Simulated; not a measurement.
# Geometry relaxation, with input and output: CF3O3S (charge −1)

System: CF3O3S, charge −1.
Method: MP2/cc-pVDZ-DK, RHF, sfX2C.

The run did not end well.

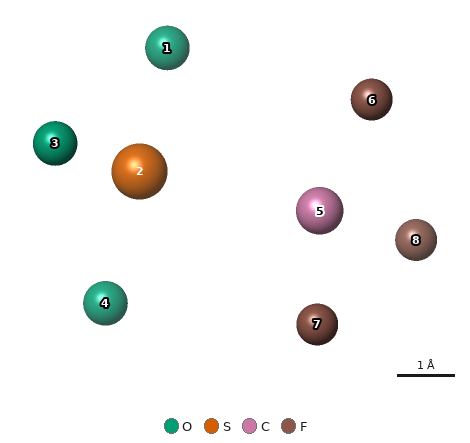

**Figure 1.** The input geometry (ball-and-stick view, seen at a tilt; atoms are numbered from 1 in the order of the input). Sticks are drawn by distance; a stretched bond gets none, so the picture shows separate pieces.

**Input**
```yaml
crystal:
  periodic: [false, false, false]
  atoms:
    - symbol: O
      position_ang: [-0.854383, -3.389885, 1.010248]
    - symbol: S
      position_ang: [0.972264, -1.616132, 0.014834]
    - symbol: O
      position_ang: [3.065344, -1.025743, 1.671387]
    - symbol: O
      position_ang: [1.612220, -1.939407, -2.623299]
    - symbol: C
      position_ang: [-0.833124, 1.384867, -0.012718]
    - symbol: F
      position_ang: [-1.614450, 2.040111, 2.307979]
    - symbol: F
      position_ang: [0.552613, 3.314466, -0.896940]
    - symbol: F
      position_ang: [-2.900484, 1.231780, -1.471492]
basis:
  gaussian:
    orbitals: cc-pVDZ-DK.json
    fitting:
      mean_field: cc-pVTZ-jkfit
total_charge: -1
correlation:
  method: mp2
  electrons: outside_noble_gas
relax:
  max_steps: 40
  escape_saddle: false
```

Hardware: 1 thread of Arm Neoverse V2, 24 GiB of memory available, shared host.

Launch command:
```bash
dft run in.yaml --threads 1 --pin off --max-ram 3480MiB --events-out events.jsonl --progress --plain --runs-dir runs
```

**Output**
```
The last accepted step is kept in runs//last_step.txt (removed where the run ends without a failure and the disk answers)
Functional definition: HF
  name "HF"
  exchange = exact_x
  correlation = 0
these checks for a lower state are left out or cut short: cluster_reference
674 factors; integrals over basis functions are off by at most 1.6e-1 eV
mean field evaluation 1: about -26030.2023 eV, gradient 9.9e1 eV
mean field evaluation 2: about -25808.7722 eV, gradient 2.8e2 eV
mean field evaluation 4: about -26077.2967 eV, gradient 3.5e1 eV
mean field evaluation 8: about -26084.4461 eV, gradient 2.2e0 eV
mean field evaluation 16: about -26084.5316 eV, gradient 1.0e-1 eV
mean field evaluation 32: about -26084.4945 eV, gradient 3.9e-1 eV
mean field evaluation 64: about -26076.3028 eV, gradient 1.6e1 eV
mean field evaluation 96: about -26084.6929 eV, gradient 1.7e0 eV
mean field evaluation 128: about -26071.3903 eV, gradient 1.7e1 eV
mean field evaluation 160: about -26084.6955 eV, gradient 1.1e-2 eV
mean field evaluation 192: about -26084.6100 eV, gradient 5.0e-1 eV
mean field evaluation 224: about -26084.5661 eV, gradient 2.1e0 eV
mean field evaluation 256: about -26084.5321 eV, gradient 1.3e-5 eV
mean field -26084.69548435 eV, -958.5948782083 hartree, gradient 2.6e-6 eV, S^2 0.000000; 20 other end points of the search recorded, 0 dependent functions left out; unrestricted orbitals would lower it
12 core orbitals not correlated: weight in the atoms' cores, before any rotation towards them, 1.000 or more for the frozen orbitals, at most 0.000 for the correlated occupied ones
reference -26084.69548435 eV, -958.5948782083 hartree; 25, 25 occupied and 79, 79 virtual orbitals, 674 factors
second order -34.70130231 eV of doubles, -0.00000000 eV of singles
the calculation of the forces begins
relax step   1: F+E_penalty+E_count = -26119.39678666 eV  Δ(F+E_penalty+E_count) = +0.000e0 eV  max|allowed force component| = 1.972e0 eV/Å  Δτ_max = 0.0000 Å  (2106 SCF iters, accepted)
these checks for a lower state are left out or cut short: starts, cluster_reference, orbital_swaps, neighbouring_geometries, increment
674 factors; integrals over basis functions are off by at most 1.6e-1 eV
mean field -26087.55609673 eV, -958.7000037743 hartree, gradient 2.8e-6 eV, S^2 0.000000; 0 other end points of the search recorded, 0 dependent functions left out; unrestricted orbitals would lower it
12 core orbitals not correlated: weight in the atoms' cores, before any rotation towards them, 1.000 or more for the frozen orbitals, at most 0.000 for the correlated occupied ones
reference -26087.55609673 eV, -958.7000037743 hartree; 25, 25 occupied and 79, 79 virtual orbitals, 674 factors
second order -34.01001514 eV of doubles, -0.00000000 eV of singles
the calculation of the forces begins
relax step   2: F+E_penalty+E_count = -26121.56611187 eV  Δ(F+E_penalty+E_count) = -2.169e0 eV  max|allowed force component| = 2.910e0 eV/Å  Δτ_max = 0.1950 Å  (162 SCF iters, accepted)
```

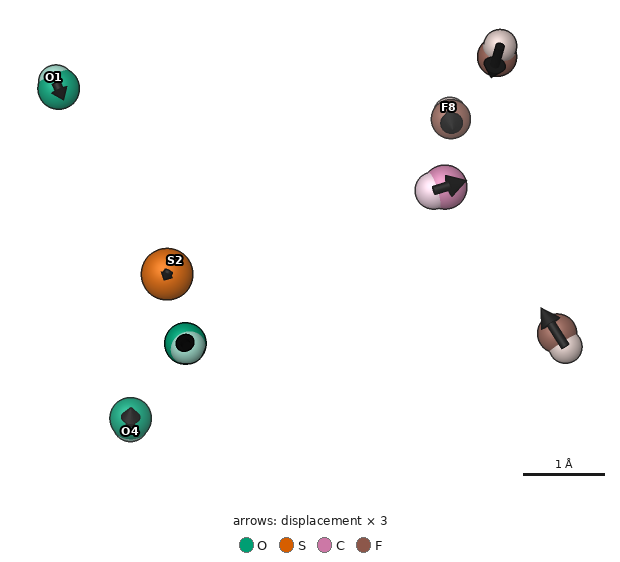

**Figure 2.** Start (faint) and end (solid) with the displacements as black arrows, magnified 3 times (ball-and-stick view, seen at a tilt). The two geometries are laid on each other by the best rigid fit. The run was cut off at its time limit before the relaxation converged, so the last structure is only a point on the way. The energy falls by 50.0 kcal/mol in 1 geometry step. Largest force component: 2 eV/Å at the start, 2.9 eV/Å at the end. The largest moves after the best rigid fit, 0.19 Å, are those of F6, F7 and F8. Largest moves by element: F 0.19 Å, C 0.15 Å, O 0.10 Å, S 0.05 Å. (Atoms are counted from 1 in the order of the input.)

```
these checks for a lower state are left out or cut short: starts, cluster_reference, orbital_swaps, neighbouring_geometries, increment
674 factors; integrals over basis functions are off by at most 1.6e-1 eV
```

**Trajectory as extended XYZ (Å, eV, eV/Å), 2 frames, from step=1 to step=2**
```
8
Properties=species:S:1:pos:R:3:forces:R:3 step=1 energy=-26119.39679
O    -0.8544   -3.3899    1.0102    0.5631   0.4405  -0.2842
S     0.9723   -1.6161    0.0148    0.5647  -0.1744  -0.1539
O     3.0653   -1.0257    1.6714   -0.8074  -0.3348  -0.6040
O     1.6122   -1.9394   -2.6233   -0.2540   0.0131   1.0315
C    -0.8331    1.3849   -0.0127   -0.9789   1.6189  -0.0133
F    -1.6144    2.0401    2.3080    0.5469  -0.3900  -1.9718
F     0.5526    3.3145   -0.8969   -1.2764  -1.4716   0.7491
F    -2.9005    1.2318   -1.4715    1.6421   0.2983   1.2467
8
Properties=species:S:1:pos:R:3:forces:R:3 step=2 energy=-26121.56611
O    -0.7921   -3.3446    0.9795    0.6475   0.4804  -0.3213
S     1.0163   -1.6299    0.0029    0.8025  -0.0584  -0.2590
O     2.9903   -1.0615    1.6151   -1.1119  -0.4585  -0.8951
O     1.5893   -1.9424   -2.5257   -0.3131   0.0437   1.4654
C    -0.9101    1.5119   -0.0137   -1.1322   1.8920  -0.0195
F    -1.5688    2.0126    2.1209    0.7323  -0.4395  -2.9099
F     0.4260    3.1843   -0.8260   -1.9715  -2.0346   1.1060
F    -2.7509    1.2696   -1.3531    2.3464   0.5749   1.8334
```

**What the run reported**

| quantity | value |
| --- | --- |
| outcome | stopped at the time limit |
| wall time | 80 s |
| peak memory | 0.23 GiB |

**What went wrong**

Some settings of this run were drawn to be unusual or wrong (geometry set to bohr read as angstrom (from PBE0-D4/def2-TZVPD)). The run was cut off by its time limit, so the output is incomplete.
